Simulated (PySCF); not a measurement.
## Electronic structure of C$_{5}$H$_{9}$ClSi (SMILES C/C(CCl)=C1\C[SiH2]1) in real space

Input

```
{"job": {"kind": "uv", "xc": "CAM-B3LYP", "basis": "def2-SVPD", "nstates": 8, "ntriplets": 3}, "charge": 0, "multiplicity": 1}
C     -1.512046    -1.216886     0.073729
C     -0.681246     0.034015     0.058072
C     -1.443094     1.317616    -0.012513
Cl    -2.068768     1.569391    -1.683521
C      0.639656     0.030200     0.074940
C      1.742754    -0.992339     0.114739
Si     2.316214     0.817503     0.017913
H     -2.176553    -1.230064    -0.789441
H     -0.876374    -2.097053     0.045792
H     -2.126764    -1.251051     0.973489
H     -2.320802     1.311472     0.633768
H     -0.806895     2.173748     0.207136
H      1.810937    -1.651393    -0.742540
H      1.832221    -1.549399     1.039682
H      2.843541     1.427872     1.226663
H      2.819621     1.315311    -1.249318
```

Command:

```sh
OMP_NUM_THREADS=1 python probes_run.py task.json out
```

Geometry: GFN2-xTB.

Computed with CAM-B3LYP/def2-SVPD, SCF density, gas phase in PySCF 2.14.0.

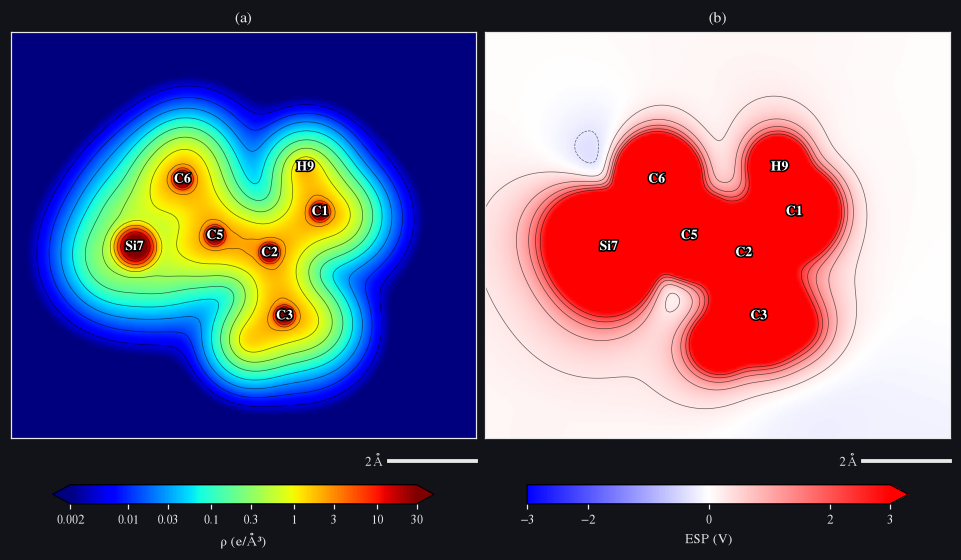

Figure 1. (a) total electron density; (b) molecular electrostatic potential on the plane of atoms C5, Si7 and C6.

### What do the fields say about this system?

Atoms in the plane: C, Si and H.
C–C (1.32 Å): the density is about 2.3 e/Å³ at the midpoint.
C–Si (1.85 Å): ρ at the midpoint is about 0.86 e/Å³.
C–H (1.09 Å): ρ at the midpoint is about 2 e/Å³.
C–C (1.49 Å): ρ at the midpoint is about 1.8 e/Å³.
C–Si (1.90 Å): the density is about 0.82 e/Å³ at the midpoint.
In this plane, outside the dense part of the molecule, the potential is most negative (−0.4 V) near C6.

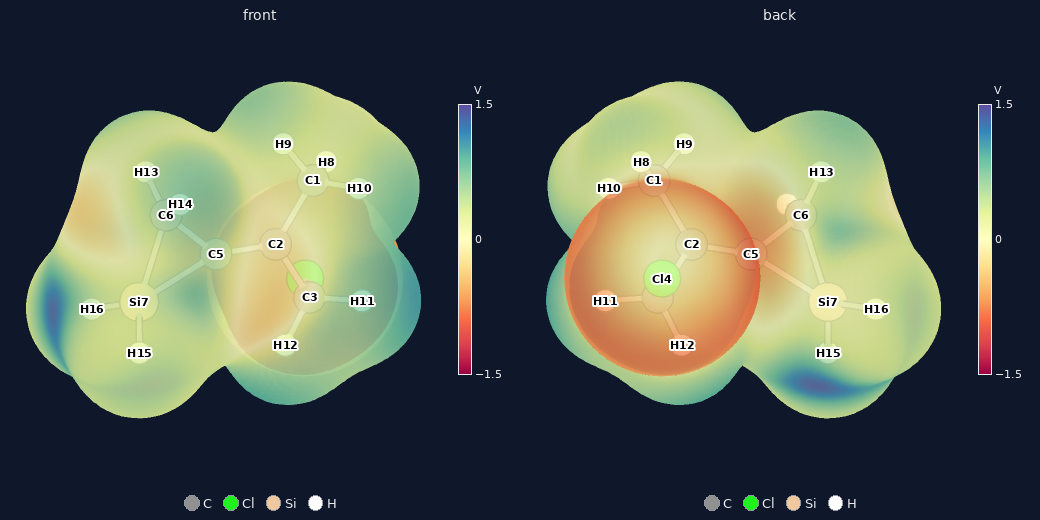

Figure 2. The molecular electrostatic potential painted on the density surface at 0.002 e/bohr³, seen from the front and from behind; red is negative and blue positive.

### Describe the electrostatic potential map.

The most negative region (about −0.9 V, or −21 kcal/mol for a unit charge) lies over Cl4, the most positive (about +1.3 V, or +30 kcal/mol for a unit charge) over Si7.

Time and hardware: the TDDFT CAM-B3LYP/def2-SVPD run behind this (16 atoms in its input) took 1.7 min of wall time on one thread of Arm Neoverse N1, with a peak memory of 1.1 GiB. The host was shared, so the time is rough.
